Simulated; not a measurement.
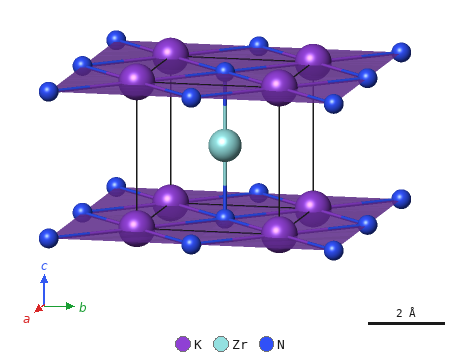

Starting structure of crystalline KZrN (a generated structure, set up in P4/mmm) (coarse preliminary run). The picture is a polyhedral view of the cell of the calculation, seen slightly off an axis.

The calculation used DFT PBE, scalar-relativistic, plane waves, PAW.

Input file:
```yaml
crystal:
  lattice:
    - [3.85599904, 0.0, 0.0]
    - [0.0, 3.85599904, 0.0]
    - [0.0, 0.0, 3.92749793]
  atoms:
    - { symbol: K, position: [0.0, 0.0, 0.0] }
    - { symbol: Zr, position: [0.5, 0.5, 0.5] }
    - { symbol: "N", position: [0.5, 0.5, 0.0] }
basis:
  ecutwfc: 420
kpoints:
  mp_grid: { grid: [4, 4, 4] }
hamiltonian:
  xc: pbe
scf:
  occupations: { method: gaussian, width: 0.1 }
  lower_state_search: "off"
output:
  forces: true
  stress: true
  eigenvalues: true
relax:
  adjacent_minimum: "off"
  f_tol: 0.04
  max_steps: 70
  cell: { stress_tol: 0.4 }
```

Run as
```bash
dft run input.yaml --threads 1 --pin off --max-ram 2560MiB --backend cpu --events-out ev --progress --plain --runs-dir out
```

Q: What does the optimiser find from here?

A: No atom moves by more than 0.005 Å relative to the cell. Cell: a = b 3.856 → 4.210 Å (+9.2 %), c 3.927 → 4.173 Å (+6.2 %). Volume +26.6 %. Some distances before and after: K1–Zr2 3.360 → 3.635 Å, K1–N3 2.727 → 2.977 Å, Zr2–N3 1.964 → 2.086 Å. The space group stays P4/mmm (No. 123). After 4 accepted moves (6 points after the start) the energy has fallen by 222 meV per atom. All forces vanish by symmetry, so only the cell relaxes. Pressure: 17.80 GPa at the start and 0.13 GPa at the end. At 2 points the geometry stayed and the basis and grid were re-selected for the new cell (energy shift of 12.1 meV per atom at most each time).

Step by step:

```json
{"step": "0", "E − E(0), meV/atom": "0.00", "pressure, GPa": "17.80", "volume, Å³/atom": "19.466", "note": ""}
{"step": "1", "E − E(0), meV/atom": "-190.97", "pressure, GPa": "4.26", "volume, Å³/atom": "22.438", "note": ""}
{"step": "2", "E − E(0), meV/atom": "-207.78", "pressure, GPa": "0.65", "volume, Å³/atom": "23.734", "note": ""}
{"step": "3", "E − E(0), meV/atom": "-208.57", "pressure, GPa": "0.02", "volume, Å³/atom": "24.141", "note": ""}
{"step": "4", "E − E(0), meV/atom": "-220.68", "pressure, GPa": "0.60", "volume, Å³/atom": "24.141", "note": "same geometry, new basis"}
{"step": "5", "E − E(0), meV/atom": "-221.69", "pressure, GPa": "0.12", "volume, Å³/atom": "24.648", "note": ""}
{"step": "6", "E − E(0), meV/atom": "-222.14", "pressure, GPa": "0.13", "volume, Å³/atom": "24.648", "note": "same geometry, new basis"}
```

Final geometry:

```
CELL_PARAMETERS angstrom
4.20964 0.00000 0.00000
0.00000 4.20964 0.00000
0.00000 0.00000 4.17275
ATOMIC_POSITIONS crystal
K 0.00000 0.00000 0.00000
Zr 0.50000 0.50000 0.50000
N 0.50000 0.50000 0.00000
```

The end point in the same view:

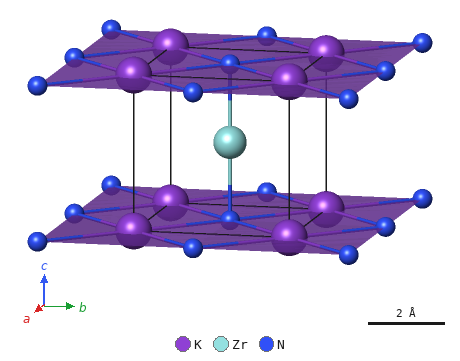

Limits of the set-up: the k-point mesh may be coarse for a cell with partly filled bands.

Cost: the PBE cell relaxation behind this (3 atoms in its input) took 9.6 s of wall time on one thread of Arm Neoverse V2, with a peak memory of 0.33 GiB. The host was shared, and the program was a development build.
